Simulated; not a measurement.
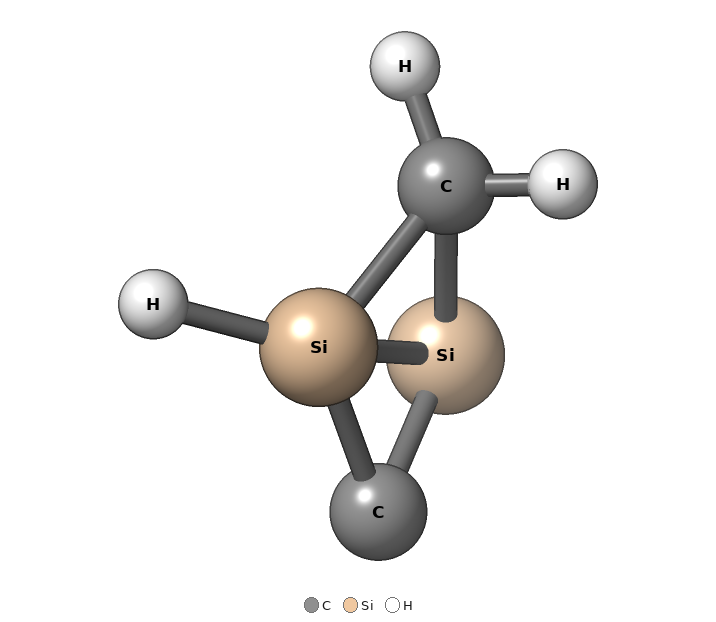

State: charge −1, singlet. Computed geometry: PBE0-D4/def2-TZVPD optimisation. No frequency run is at hand to confirm it as a minimum. Level of theory: RKS r2SCAN-D4/def2-TZVPPD.

### Give the dispersion correction at this level.

−4.9 kJ/mol.

Timing: the r2SCAN-D4/def2-TZVPPD run behind this (7 atoms in its input) took 7 s of wall time on 2 threads of Arm Neoverse V1. The host was shared with other jobs. The program was a development build.
